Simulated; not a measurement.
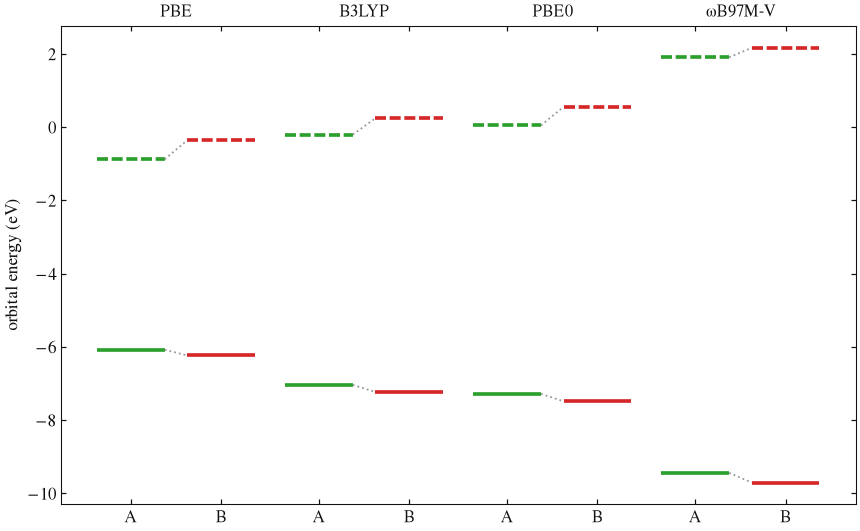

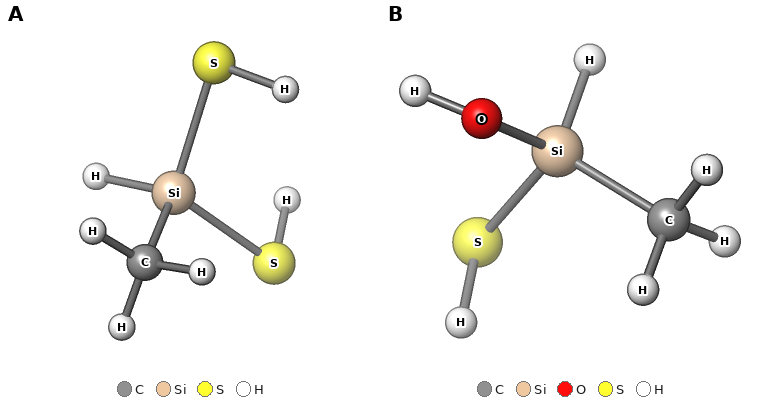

One change: A, CH₆S₂Si (SMILES C[SiH](S)S), becomes B, CH₆OSSi (SMILES C[Si@H](O)S). SH on Si is replaced by OH. HOMO (solid) and LUMO (dashed) computed in def2-TZVPP at PBE0-D4/def2-TZVP geometries, both minima by their frequencies, gas phase. Empty levels above zero depend strongly on the basis.

> What does the change do to HOMO and LUMO?

PBE: the HOMO falls by 0.16 eV, the LUMO rises by 0.52 eV, and the separation goes from 5.20 to 5.88 eV. B3LYP: the HOMO falls by 0.19 eV, the LUMO rises by 0.45 eV, and the separation goes from 6.84 to 7.48 eV. PBE0: the HOMO falls by 0.20 eV, the LUMO rises by 0.51 eV, and the separation goes from 7.33 to 8.04 eV. ωB97M-V: the HOMO falls by 0.26 eV, the LUMO rises by 0.26 eV, and the separation goes from 11.35 to 11.87 eV.

> Do the functionals agree on the effect?

They agree on the direction for both levels; the HOMO shift lies between −0.26 and −0.16 eV and the LUMO shift between 0.26 and 0.52 eV, while the separations themselves differ by up to 6.1 eV between functionals.
